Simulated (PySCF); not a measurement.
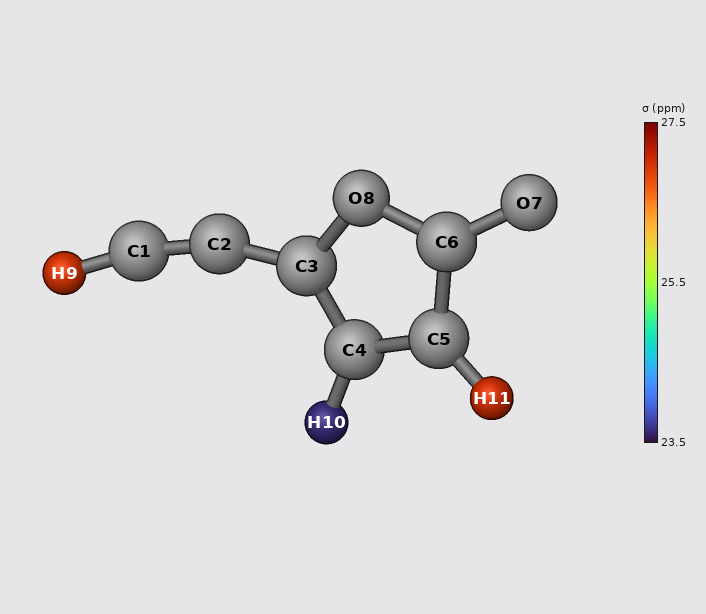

Atoms are coloured by their isotropic NMR shieldings (H only, the others grey). Charge −1, singlet. Geometry: a frame of a GFN2-xTB molecular-dynamics simulation, not a minimum. Level of theory: GIAO PBE0/pcSseg-1 NMR shielding, non-relativistic, gas phase (PySCF 2.14.0).

List the isotropic NMR shieldings of the H atoms.

```csv
atom,σ (ppm)
H9,26.96
H10,23.64
H11,27.00
```

Run time: the PBE0/pcSseg-1 NMR shielding run behind this (11 atoms in its input) needed 35 s (wall time) on one thread (processor not recorded).
